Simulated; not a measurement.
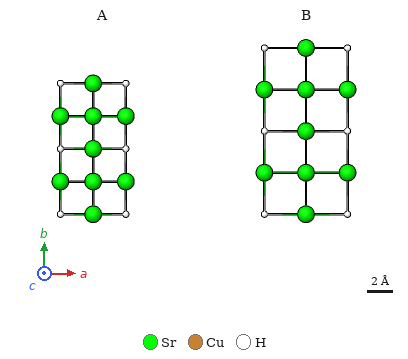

Two geometries of crystalline Sr$_{3}$CuH$_{2}$ (a generated structure, set up in P4/mmm) (coarse preliminary run), drawn at one scale. One is the start of a relaxation, the other its converged end. The picture is a ball-and-stick view of the cell of the calculation, repeated 1 × 2 × 1 with one cell outlined, seen along the c axis.

Level of theory: DFT PBE, scalar-relativistic, plane waves, PAW. Set-up: plane-wave cutoff 420 eV; k-point mesh 4 × 4 × 4; occupations gaussian; smearing width 0.1 eV; no spin polarisation; cell and atoms relaxed; force threshold 0.04 eV/Å; at most 70 steps.

> Which of the two is the end point?

Structure B is the relaxed one. No atom moves by more than 0.005 Å relative to the cell. The volume changes by +78.6 %, with a = b 5.379 → 6.834 Å (+27.1 %), c 4.795 → 5.306 Å (+10.7 %). Some distances before and after: H–Sr 2.690 → 3.417 Å, Sr–Sr 2.690 → 3.417 Å, Cu–Sr 2.397 → 2.653 Å. The space group stays P4/mmm (No. 123). After 8 accepted moves (10 points after the start) the energy has fallen by 260 meV per atom. All forces vanish by symmetry, so only the cell relaxes. The pressure goes from 6.48 to 0.00 GPa. At 2 points the geometry stayed and the basis and grid were re-selected for the new cell (energy shift of 23.5 meV per atom at most each time).

Run time: the PBE cell relaxation behind this (6 atoms in its input) needed 68 s (wall time) on one thread of Arm Neoverse V2, with a peak memory of 0.49 GiB. The command was `dft run input.yaml --threads 1 --pin off --max-ram 2560MiB --backend cpu --events-out ev --progress --plain --runs-dir out`. The host was shared with other jobs. The program was a development build.
